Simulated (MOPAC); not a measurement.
Frequency calculation, with input and output: C2H8SeSi (part 1 of 4)

System: C2H8SeSi, SMILES C[SiH2][Se]C.
Method: PM6, closed shell (MOPAC 23.2.5).

The geometry was optimised with PM6.

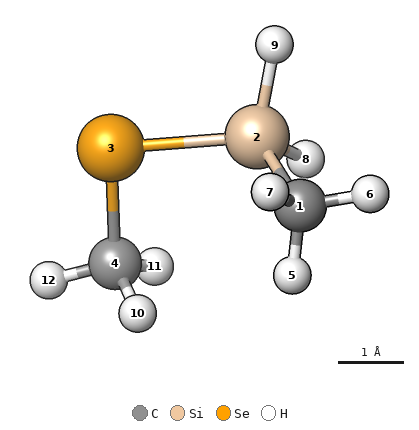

Fig. 1: The structure as given in the input (ball-and-stick view, seen at a tilt; atoms are numbered from 1 in the order of the input). Bond lengths as drawn: C–H 1.10 to 1.11 Å, C–Se 1.96 Å, C–Si 1.86 Å, H–Si 1.48 to 1.49 Å and Se–Si 2.29 Å.

The input (mol.mop)
```
PM6 THERMO FORCE AUX(PRECISION=9) THREADS=1
C2H8SeSi

C     -0.871791 +1     1.615373 +1     0.039408 +1
Si    -0.377896 +1     0.215551 +1     1.155743 +1
Se     1.670515 +1    -0.707833 +1     0.693732 +1
C      1.106997 +1    -1.616380 +1    -0.947482 +1
H     -0.984973 +1     1.325392 +1    -1.015416 +1
H     -1.846890 +1     2.024803 +1     0.360782 +1
H     -0.157950 +1     2.454239 +1     0.057605 +1
H     -1.449913 +1    -0.807616 +1     1.077443 +1
H     -0.312179 +1     0.710873 +1     2.554434 +1
H      0.804522 +1    -0.927096 +1    -1.742876 +1
H      0.296436 +1    -2.337418 +1    -0.795121 +1
H      1.972779 +1    -2.180543 +1    -1.319856 +1
```

Run as:
```bash
mopac mol.mop
```

What the program printed
```
MOPAC v23.2.5
PM6 CALCULATION RESULTS

 *  PM6        - The PM6 Hamiltonian to be used
 *  FORCE      - FORCE CALCULATION SPECIFIED
 *  THREADS=1  - MULTI-THREADING NOT USED
 *  AUX        - OUTPUT AUXILIARY INFORMATION
 *  THERMO     - THERMODYNAMIC QUANTITIES TO BE CALCULATED
PM6 THERMO FORCE AUX(PRECISION=9) THREADS=1
 C2H8SeSi

   ATOM   CHEMICAL          X               Y               Z
  NUMBER   SYMBOL      (ANGSTROMS)     (ANGSTROMS)     (ANGSTROMS)

     1       C         -0.87179100  *   1.61537300  *   0.03940800  *
     2      Si         -0.37789600  *   0.21555100  *   1.15574300  *
     3      Se          1.67051500  *  -0.70783300  *   0.69373200  *
     4       C          1.10699700  *  -1.61638000  *  -0.94748200  *
     5       H         -0.98497300  *   1.32539200  *  -1.01541600  *
     6       H         -1.84689000  *   2.02480300  *   0.36078200  *
     7       H         -0.15795000  *   2.45423900  *   0.05760500  *
     8       H         -1.44991300  *  -0.80761600  *   1.07744300  *
     9       H         -0.31217900  *   0.71087300  *   2.55443400  *
    10       H          0.80452200  *  -0.92709600  *  -1.74287600  *
    11       H          0.29643600  *  -2.33741800  *  -0.79512100  *
    12       H          1.97277900  *  -2.18054300  *  -1.31985600  *

          CARTESIAN COORDINATES

    NO.       ATOM           X           Y           Z

     1         C         -0.8718      1.6154      0.0394
     2        Si         -0.3779      0.2156      1.1557
     3        Se          1.6705     -0.7078      0.6937
     4         C          1.1070     -1.6164     -0.9475
     5         H         -0.9850      1.3254     -1.0154
     6         H         -1.8469      2.0248      0.3608
     7         H         -0.1580      2.4542      0.0576
     8         H         -1.4499     -0.8076      1.0774
     9         H         -0.3122      0.7109      2.5544
    10         H          0.8045     -0.9271     -1.7429
    11         H          0.2964     -2.3374     -0.7951
    12         H          1.9728     -2.1805     -1.3199

           Empirical Formula: C2 H8 Si Se  =    12 atoms

      MOLECULAR POINT GROUP   :   C1

      RHF CALCULATION, NO. OF DOUBLY OCCUPIED LEVELS = 13

          HEAT OF FORMATION =     -19.448464 KCALS/MOLE

          CARTESIAN COORDINATE DERIVATIVES

   NUMBER  ATOM         X            Y            Z

     1       C      0.002764     0.000795    -0.000634
     2      Si     -0.000810    -0.004426    -0.004507
     3      Se     -0.004132     0.000034     0.002759
     4       C     -0.002444     0.007017     0.006038
     5       H      0.001360     0.008684     0.008033
     6       H      0.004247     0.006049    -0.001598
     7       H     -0.010288    -0.016387     0.000527
     8       H      0.004715     0.000761    -0.003707
     9       H     -0.000035     0.003671     0.003574
    10       H      0.003834     0.007075    -0.000360
    11       H     -0.004029    -0.002186     0.004388
    12       H      0.004819    -0.011085    -0.014512

 DIPOLE           X         Y         Z       TOTAL
 POINT-CHG.     0.148    -0.649    -0.738     0.994
 HYBRID        -1.324     0.545    -0.358     1.476
 SUM           -1.177    -0.104    -1.096     1.611

          GRADIENT NORM =   0.03555

          MOLECULAR WEIGHT =  139.13

          ROTATIONAL CONSTANTS IN CM(-1)

          A =    0.19615803   B =    0.06494454   C =    0.05657158

           PRINCIPAL MOMENTS OF INERTIA IN UNITS OF 10**(-40)*GRAM-CM**2

          A =      142.7051   B =      431.0255   C =      494.8200

          ORIENTATION OF MOLECULE IN FORCE CALCULATION

    NO.       ATOM         X         Y         Z

     1          C      -2.2544   -1.4436    0.2086
     2         Si      -0.3970   -1.4436    0.2086
     3         Se       0.5659    0.6384    0.2086
     4          C       0.1144    1.0600   -1.6502
     5          H      -2.6999   -0.9862   -0.6868
     6          H      -2.6291   -2.4825    0.2523
     7          H      -2.6858   -0.9178    1.0752
     8          H       0.0420   -2.2302   -0.9707
     9          H       0.0878   -2.1332    1.4314
    10          H      -0.9636    1.1318   -1.8291
    11          H       0.5338    0.3545   -2.3757
    12          H       0.5460    2.0450   -1.8737

    FIRST DERIVATIVES WILL BE USED IN THE CALCULATION OF SECOND DERIVATIVES

          ESTIMATED TIME TO COMPLETE CALCULATION =        0.56 SECONDS

    FOR POINT-GROUP C1   THERE ARE   1 UNIQUE SYMMETRY FUNCTIONS.

 STEP:   1 TIME =     0.02 SECS, INTEGRAL =      0.02 TIME LEFT: 172799.98
 STEP:   2 TIME =     0.01 SECS, INTEGRAL =      0.02 TIME LEFT: 172799.97
 STEP:   3 TIME =     0.01 SECS, INTEGRAL =      0.03 TIME LEFT: 172799.96
 STEP:   4 TIME =     0.01 SECS, INTEGRAL =      0.04 TIME LEFT: 172799.95
 STEP:   5 TIME =     0.02 SECS, INTEGRAL =      0.05 TIME LEFT: 172799.94
 STEP:   6 TIME =     0.01 SECS, INTEGRAL =      0.06 TIME LEFT: 172799.93
 STEP:   7 TIME =     0.01 SECS, INTEGRAL =      0.07 TIME LEFT: 172799.92
 STEP:   8 TIME =     0.01 SECS, INTEGRAL =      0.08 TIME LEFT: 172799.91
 STEP:   9 TIME =     0.01 SECS, INTEGRAL =      0.09 TIME LEFT: 172799.91
 STEP:  10 TIME =     0.02 SECS, INTEGRAL =      0.10 TIME LEFT: 172799.89
 STEP:  11 TIME =     0.01 SECS, INTEGRAL =      0.11 TIME LEFT: 172799.88
 STEP:  12 TIME =     0.01 SECS, INTEGRAL =      0.12 TIME LEFT: 172799.88
 STEP:  13 TIME =     0.01 SECS, INTEGRAL =      0.12 TIME LEFT: 172799.87
 STEP:  14 TIME =     0.01 SECS, INTEGRAL =      0.13 TIME LEFT: 172799.86
 STEP:  15 TIME =     0.01 SECS, INTEGRAL =      0.14 TIME LEFT: 172799.85
 STEP:  16 TIME =     0.02 SECS, INTEGRAL =      0.16 TIME LEFT: 172799.84
 STEP:  17 TIME =     0.01 SECS, INTEGRAL =      0.16 TIME LEFT: 172799.83
 STEP:  18 TIME =     0.01 SECS, INTEGRAL =      0.17 TIME LEFT: 172799.82
 STEP:  19 TIME =     0.01 SECS, INTEGRAL =      0.18 TIME LEFT: 172799.81
 STEP:  20 TIME =     0.01 SECS, INTEGRAL =      0.19 TIME LEFT: 172799.80
 STEP:  21 TIME =     0.01 SECS, INTEGRAL =      0.20 TIME LEFT: 172799.80
 STEP:  22 TIME =     0.01 SECS, INTEGRAL =      0.20 TIME LEFT: 172799.79
 STEP:  23 TIME =     0.01 SECS, INTEGRAL =      0.21 TIME LEFT: 172799.78
 STEP:  24 TIME =     0.01 SECS, INTEGRAL =      0.22 TIME LEFT: 172799.77
 STEP:  25 TIME =     0.01 SECS, INTEGRAL =      0.23 TIME LEFT: 172799.77
 STEP:  26 TIME =     0.01 SECS, INTEGRAL =      0.23 TIME LEFT: 172799.76
 STEP:  27 TIME =     0.01 SECS, INTEGRAL =      0.24 TIME LEFT: 172799.75
 STEP:  28 TIME =     0.01 SECS, INTEGRAL =      0.25 TIME LEFT: 172799.74
 STEP:  29 TIME =     0.01 SECS, INTEGRAL =      0.26 TIME LEFT: 172799.73
 STEP:  30 TIME =     0.02 SECS, INTEGRAL =      0.27 TIME LEFT: 172799.72
 STEP:  31 TIME =     0.01 SECS, INTEGRAL =      0.28 TIME LEFT: 172799.71
 STEP:  32 TIME =     0.01 SECS, INTEGRAL =      0.29 TIME LEFT: 172799.70
 STEP:  33 TIME =     0.01 SECS, INTEGRAL =      0.30 TIME LEFT: 172799.70
 STEP:  34 TIME =     0.01 SECS, INTEGRAL =      0.30 TIME LEFT: 172799.69
 STEP:  35 TIME =     0.01 SECS, INTEGRAL =      0.31 TIME LEFT: 172799.68
 STEP:  36 TIME =     0.01 SECS, INTEGRAL =      0.32 TIME LEFT: 172799.67

(To convert to Hartree/Bohr^2, multiply by (10^(-21) x N x a0^2)/(4.184 x 627.51) =  0.0642)

           FORCE MATRIX IN MILLIDYNES/ANGSTROM

                  C  1      Si  2      Se  3       C  4       H  5       H  6
 ------------------------------------------------------------------------------
     C    1   9.825729
    Si    2   2.756684   7.438066
    Se    3   0.200448   1.407464   4.249921
     C    4   0.050397   0.187125   2.393107   9.498112
     H    5   3.542880   0.423787   0.020238   0.015433   4.151972
     H    6   3.485382   0.445996   0.022411   0.007503   0.427544   4.096932
     H    7   3.533305   0.428150   0.019422   0.007870   0.431217   0.424768
     H    8   0.254711   2.506928   0.210798   0.021447   0.022712   0.024550
     H    9   0.239694   2.505632   0.156698   0.057420   0.032859   0.023964
     H   10   0.029781   0.065187   0.481016   3.545877   0.010722   0.002361
     H   11   0.017955   0.066641   0.485453   3.541824   0.005512   0.002287
     H   12   0.013120   0.056934   0.465638   3.526201   0.003525   0.001115

                  H  7       H  8       H  9       H 10       H 11       H 12
 ------------------------------------------------------------------------------
     H    7   4.139808
     H    8   0.033726   2.597222
     H    9   0.022039   0.180750   2.584932
     H   10   0.004670   0.007025   0.007298   4.154644
     H   11   0.002486   0.004944   0.010062   0.441361   4.150287
     H   12   0.002115   0.007056   0.013291   0.439388   0.439004   4.134063

          HEAT OF FORMATION =     -19.448464 KCALS/MOLE

          ZERO POINT ENERGY      51.861 KCAL/MOL

           NORMAL COORDINATE ANALYSIS (Total motion = 1 Angstrom)

   Root No.       1         2         3         4         5         6         7         8

                 1 A       2 A       3 A       4 A       5 A       6 A       7 A       8 A

                  44.5      95.8     124.7     148.2     187.3     338.6     468.1     622.9

           1   -0.0035    0.0017   -0.0069   -0.0161    0.0369    0.0534   -0.0019   -0.0062
           2   -0.0145   -0.0169   -0.0216   -0.0445    0.0754    0.0179   -0.0008   -0.0095
           3    0.0659    0.0077    0.0088   -0.0007    0.0058    0.0011   -0.0008    0.0205
           4   -0.0039    0.0013   -0.0071   -0.0162    0.0358    0.0409   -0.0019   -0.0008
           5   -0.0010   -0.0001   -0.0011    0.0015   -0.0352    0.1564   -0.0034    0.0011
           6   -0.0289   -0.0039    0.0032    0.0319    0.0167   -0.0053   -0.0320   -0.0152
           7   -0.0122   -0.0040    0.0006    0.0042   -0.0247   -0.0260    0.0015    0.0004
           8    0.0035    0.0026   -0.0035   -0.0041   -0.0117   -0.0599    0.0026    0.0011
           9    0.0027    0.0008   -0.0040   -0.0128   -0.0076    0.0007    0.0044    0.0018
          10    0.0712    0.0147    0.0166    0.0239    0.0208   -0.0021   -0.0012    0.0014
          11   -0.0018    0.0037    0.0412    0.0617    0.0469   -0.0050   -0.0066   -0.0061
          12   -0.0187   -0.0034    0.0032   -0.0008   -0.0039   -0.0009    0.0056    0.0112
          13   -0.0528   -0.0068   -0.0088   -0.0176    0.0815   -0.0215   -0.1399    0.1667
          14    0.0139   -0.0088   -0.2306    0.0492    0.1264   -0.0406   -0.0012    0.0291
          15    0.1048    0.0158   -0.0971    0.0481    0.0086    0.0116    0.0753   -0.0572
          16    0.0054    0.0109    0.0102    0.0147   -0.0582    0.2026   -0.0005   -0.0792
          17   -0.0183   -0.0206   -0.0184   -0.0615    0.1114   -0.0406    0.0010    0.0186
          18    0.0498   -0.0036    0.2422   -0.1319   -0.0069    0.0011    0.0597   -0.0501
          19    0.0381    0.0022   -0.0211   -0.0433    0.0799   -0.0040    0.1355   -0.1165
          20   -0.0465   -0.0315    0.1642   -0.1605    0.1065   -0.0483    0.0049    0.0028
          21    0.1061    0.0167   -0.1115    0.0560    0.0098    0.0107    0.0726   -0.0498
          22   -0.0525    0.0012   -0.0062    0.0123    0.0316    0.0404    0.1116   -0.1336
          23    0.0498    0.0105   -0.0177   -0.0428   -0.0843    0.0928   -0.1926   -0.1406
          24   -0.0812   -0.0112    0.0147    0.0722    0.0489    0.0336    0.1424    0.0311
          25    0.0547    0.0127    0.0019   -0.0252    0.0220    0.0433   -0.1170    0.2082
          26   -0.0457   -0.0033    0.0248    0.0654    0.0004    0.1905    0.1973    0.1985
          27   -0.0773   -0.0102    0.0149    0.0724    0.0424    0.0190    0.1316    0.0149
          28    0.0788    0.0205    0.0185    0.0265    0.0258    0.0015   -0.0030    0.0010
          29   -0.0406    0.2741    0.0500    0.0594    0.0769    0.0147   -0.0110   -0.0116
          30   -0.0795    0.0681   -0.0031   -0.0140   -0.0199   -0.0177    0.0111    0.0100
          31    0.1383   -0.2194    0.0190    0.0404    0.0167    0.0026   -0.0037    0.0041
          32    0.0168   -0.1433    0.0556    0.0916    0.0585    0.0169   -0.0125   -0.0149
          33    0.0019    0.0049   -0.0090   -0.0196   -0.0164   -0.0204    0.0098    0.0202
          34    0.0472    0.2603    0.0234    0.0200    0.0505    0.0168   -0.0078   -0.0068
          35    0.0154   -0.1230    0.0446    0.0743    0.0435   -0.0010   -0.0085   -0.0089
          36    0.0106   -0.0877    0.0308    0.0460    0.0375    0.0522   -0.0141   -0.0168

   Root No.       9        10        11        12        13        14        15        16

                 9 A      10 A      11 A      12 A      13 A      14 A      15 A      16 A

                 649.4     676.1     777.8     784.5     853.6     882.2     888.7     901.2

           1    0.0143    0.0015    0.1352    0.0325    0.0073   -0.0021    0.0063   -0.0061
           2    0.0478    0.0020   -0.0172   -0.0021    0.0269   -0.0022    0.0036    0.0041
           3    0.0059   -0.0036    0.0272   -0.0478    0.0044   -0.0011   -0.0014   -0.0030
           4   -0.0004    0.0009   -0.0677   -0.0196   -0.0204    0.0077   -0.0119    0.0134
           5   -0.0129    0.0035    0.0006   -0.0014   -0.0181   -0.0017   -0.0016   -0.0151
           6   -0.0041    0.0018   -0.0106    0.0183   -0.0008    0.0015   -0.0008    0.0007
           7   -0.0007   -0.0099    0.0007    0.0001   -0.0000   -0.0042    0.0007    0.0013
           8    0.0029    0.0094    0.0012    0.0002   -0.0019   -0.0006    0.0041    0.0009
           9    0.0007   -0.0414   -0.0001    0.0001   -0.0007   -0.0005    0.0032    0.0011
          10    0.0016    0.0477   -0.0024    0.0010    0.0048    0.0474    0.0048   -0.0177
          11    0.0002   -0.0670    0.0003    0.0042    0.0085    0.0028   -0.0458   -0.0123
          12    0.0003    0.2270    0.0010    0.0022    0.0038   -0.0034   -0.0244   -0.0050
          13   -0.0766   -0.0239    0.3181   -0.1438   -0.0309   -0.0008   -0.0031   -0.0267
          14   -0.0694   -0.0042    0.0376   -0.0142   -0.0078   -0.0017   -0.0007   -0.0055
          15   -0.0028    0.0075   -0.0562    0.0424    0.0049   -0.0002    0.0003    0.0052
          16    0.3299    0.0156    0.0640    0.0346    0.1202   -0.0137    0.0212    0.0183
          17   -0.0872   -0.0032    0.0002   -0.0031   -0.0236    0.0033   -0.0040   -0.0043
          18   -0.0166    0.0062   -0.0140    0.0219   -0.0010   -0.0009   -0.0002   -0.0002
          19   -0.1744    0.0175    0.1026    0.2259   -0.0682    0.0064    0.0073   -0.0066
          20   -0.0809   -0.0000    0.0177    0.0260   -0.0128   -0.0007    0.0009   -0.0029
          21   -0.0229    0.0064   -0.0025    0.0472   -0.0104    0.0016    0.0021   -0.0012
          22   -0.1530    0.0215   -0.0189   -0.1900    0.2545   -0.0879    0.0692   -0.1531
          23   -0.1496    0.0351    0.0304   -0.0199    0.1787    0.0547   -0.0234    0.1812
          24    0.0295   -0.0126   -0.0076   -0.0321   -0.0268   -0.0728    0.0455   -0.1924
          25   -0.0459   -0.0281   -0.2244    0.2105    0.1757   -0.0753    0.1001   -0.1085
          26   -0.0468   -0.0328    0.0085    0.0441    0.1495    0.0508    0.0026    0.2152
          27   -0.0047   -0.0081    0.0505   -0.0485    0.0147    0.0643   -0.0433    0.1796
          28    0.0000    0.0548    0.0008    0.0005   -0.0023   -0.0244   -0.0052    0.0078
          29   -0.0004   -0.0067    0.0026   -0.0127   -0.0261   -0.0916    0.0666    0.0499
          30    0.0056    0.1422   -0.0088   -0.0014    0.0315    0.3112    0.0709   -0.1056
          31   -0.0016    0.0419    0.0066    0.0041    0.0023   -0.1111   -0.0806    0.0212
          32   -0.0013    0.0010   -0.0027   -0.0193   -0.0295    0.0367    0.1704    0.0247
          33    0.0007    0.1416    0.0087    0.0250    0.0378   -0.1189   -0.2644   -0.0164
          34    0.0007    0.0630   -0.0026   -0.0036   -0.0248   -0.1187    0.0386    0.0567
          35   -0.0004   -0.0491   -0.0009   -0.0024    0.0006    0.0377    0.0184   -0.0106
          36   -0.0032    0.2457   -0.0057   -0.0272   -0.0706   -0.1356    0.2702    0.1216

   Root No.      17        18        19        20        21        22        23        24

                17 A      18 A      19 A      20 A      21 A      22 A      23 A      24 A

                1206.5    1212.1    1233.1    1234.3    1241.5    1264.5    2100.5    2116.8

           1    0.0014    0.0004    0.0543   -0.0143    0.0234   -0.0076    0.0012    0.0000
           2   -0.0062   -0.0456    0.0014    0.0007   -0.0002   -0.0028    0.0001   -0.0000
           3   -0.0448    0.0061    0.0011   -0.0006   -0.0017    0.0003   -0.0000    0.0000
           4   -0.0001    0.0002   -0.0034    0.0008   -0.0010    0.0004   -0.0117    0.0008
           5    0.0002    0.0016    0.0002   -0.0001    0.0001    0.0004    0.0166   -0.0030
           6    0.0014   -0.0001   -0.0004    0.0003    0.0006   -0.0008   -0.0035   -0.0273
           7    0.0000    0.0001   -0.0000   -0.0000   -0.0000   -0.0004    0.0001   -0.0000
           8    0.0000   -0.0001    0.0002   -0.0001   -0.0001    0.0006    0.0002    0.0000
           9   -0.0000    0.0001   -0.0002    0.0001    0.0001   -0.0019    0.0000   -0.0001
          10    0.0010    0.0000   -0.0031   -0.0336   -0.0124   -0.0113   -0.0001    0.0001
          11    0.0011    0.0003    0.0146    0.0080   -0.0292    0.0122   -0.0001   -0.0000
          12    0.0006    0.0027    0.0002    0.0112   -0.0064   -0.0469    0.0001   -0.0001
          13    0.0852   -0.0693   -0.1810    0.0492   -0.0817    0.0260    0.0010    0.0008
          14    0.2463    0.2778   -0.0510    0.0077   -0.0103    0.0215    0.0013    0.0004
          15    0.0613    0.1928    0.0800   -0.0253    0.0407   -0.0032   -0.0024   -0.0017
          16    0.0103    0.1261   -0.1810    0.0445   -0.0755    0.0276    0.0000    0.0001
          17    0.0114   -0.0727    0.0775   -0.0185    0.0327   -0.0135   -0.0005    0.0000
          18    0.4093   -0.0381   -0.0119    0.0057    0.0073    0.0025   -0.0000   -0.0008
          19   -0.1082   -0.0539   -0.1816    0.0482   -0.0799    0.0218    0.0008   -0.0010
          20   -0.1890    0.3064   -0.0468    0.0041   -0.0209    0.0186    0.0015   -0.0010
          21    0.0335   -0.2250   -0.0766    0.0256   -0.0355    0.0013    0.0023   -0.0023
          22   -0.0122   -0.0065   -0.0054    0.0013   -0.0066   -0.0004    0.1300   -0.1611
          23   -0.0009   -0.0043   -0.0028    0.0021    0.0013   -0.0047   -0.2280    0.2876
          24   -0.0024    0.0009    0.0005   -0.0006   -0.0021    0.0014   -0.3438    0.4222
          25    0.0099   -0.0083   -0.0071    0.0013   -0.0028   -0.0006    0.1760    0.1403
          26    0.0007   -0.0049   -0.0008    0.0004   -0.0018    0.0006   -0.2496   -0.2049
          27   -0.0022   -0.0002    0.0004    0.0004    0.0004   -0.0004    0.4419    0.3502
          28    0.0009    0.0022   -0.0100   -0.0356   -0.0066   -0.0573   -0.0007   -0.0001
          29   -0.0113   -0.0087   -0.1435   -0.1370    0.2663   -0.0616    0.0000   -0.0005
          30   -0.0074   -0.0115   -0.0034    0.0819    0.1153    0.2757   -0.0003    0.0004
          31   -0.0130   -0.0084   -0.0505    0.1640    0.2345    0.1243    0.0002   -0.0004
          32   -0.0036    0.0121   -0.0100    0.2008    0.0885   -0.1530   -0.0002   -0.0005
          33   -0.0039   -0.0161   -0.0127   -0.0857    0.0376    0.2099   -0.0008    0.0006
          34    0.0015    0.0043    0.1020    0.2762   -0.0825    0.1015   -0.0000    0.0000
          35    0.0008   -0.0051   -0.0315   -0.1573    0.0012    0.0179    0.0001   -0.0001
          36    0.0036   -0.0144    0.0360   -0.1437   -0.0930    0.2425   -0.0002    0.0003

   Root No.      25        26        27        28        29        30

                25 A      26 A      27 A      28 A      29 A      30 A

                2668.7    2671.6    2674.5    2681.4    2759.7    2768.7
```

Time and hardware: the MOPAC run behind this (12 atoms in its input) took 0.36 s on one thread of Arm Neoverse N1. The host was shared with other jobs.
